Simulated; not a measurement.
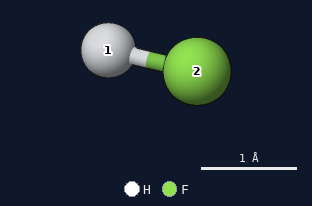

Starting structure of HF. A ball-and-stick model, seen at a tilt.

It is one of the separated reactants of a reaction.

The calculation used RKS PBE0-D4/def2-TZVP.

Input
```yaml
crystal:
  periodic: [false, false, false]
  atoms:
    - {symbol: H, position_ang: [-1.175051, 0.915758, -0.599000]}
    - {symbol: F, position_ang: [-1.758396, 0.197232, -0.167726]}
basis:
  gaussian: {orbitals: def2-TZVP}
hamiltonian: {xc: pbe0, dispersion: d4}
relax: {f_tol: 0.005, max_steps: 200}
```

**Where does the relaxation end?**

After 5 geometry steps the energy has fallen by 23.7 kJ/mol. Largest force component: 3 eV/Å at the start, under 0.0001 eV/Å at the end. The largest moves after the best rigid fit, 0.051 Å, are those of H1 and F2. By element the largest moves are F 0.051 Å, H 0.051 Å. Near-neighbour distances that change, for instance: H1–F2 1.021 → 0.920 Å.

Final geometry:

```xyz
2

H    -1.2039    0.8802   -0.5777
F    -1.7295    0.2328   -0.1891
```

The end point in the same view:

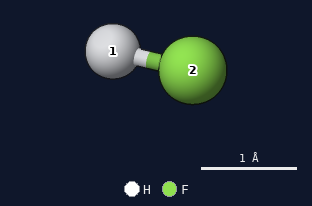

Time and hardware: the PBE0-D4/def2-TZVP relaxation behind this (2 atoms in its input) took 0.86 s on 4 threads (processor not recorded). The program was a development build.
